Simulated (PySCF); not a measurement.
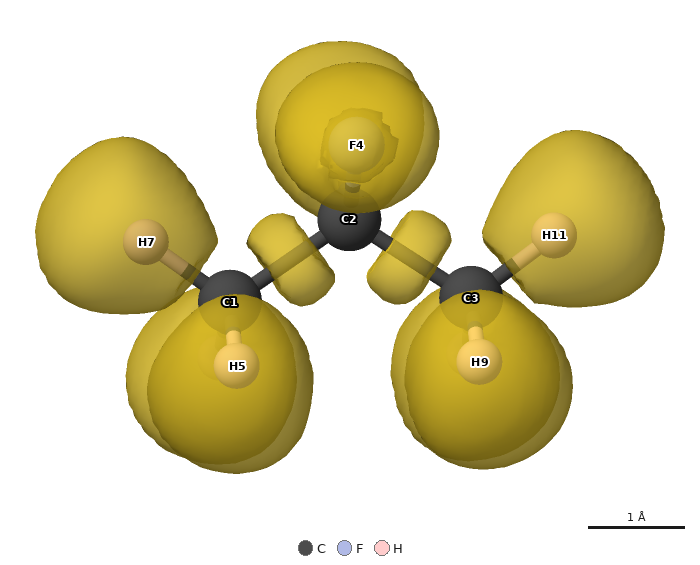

*C3H7F. Isosurface of the ELF at 0.75 (yellow), seen at a tilt. Only the valence region is drawn (cores and ρ < 0.01 e/Å³ removed).*

Geometry: GFN2-xTB.

These are results of PySCF 2.14.0, PBE0/pcSseg-1, SCF density, gas phase, non-relativistic, not measurements.

```xyz
11

C    -1.1902   -0.4511    0.2131
C    -0.1170    0.5353   -0.2196
C     1.2872   -0.0360   -0.1034
F    -0.2027    1.6623    0.5848
H    -1.0134   -0.7633    1.2395
H    -1.1694   -1.3240   -0.4324
H    -2.1724    0.0109    0.1540
H    -0.3066    0.8946   -1.2401
H     1.4793   -0.3441    0.9216
H     1.3880   -0.8956   -0.7592
H     2.0227    0.7136   -0.3842
```

> What do the ELF domains correspond to?

The surface consists of two regions between bonded C–C atoms (shared pairs), seven regions around hydrogen nuclei and one region on F in which the atom's valence shell and bonds are merged.

Values along some short contacts:
C–F (1.39 Å): the ELF peaks at about 0.85 between the atoms, as expected for a polar covalent bond. C–C (1.52 Å): the ELF peaks at about 0.95 between the atoms; a covalent bond.

The PBE0/pcSseg-1 NMR shielding run behind this (11 atoms in its input) took 6.7 s on one thread of Arm Neoverse V2, with a peak memory of 0.48 GiB. The host was shared, so the time is rough.
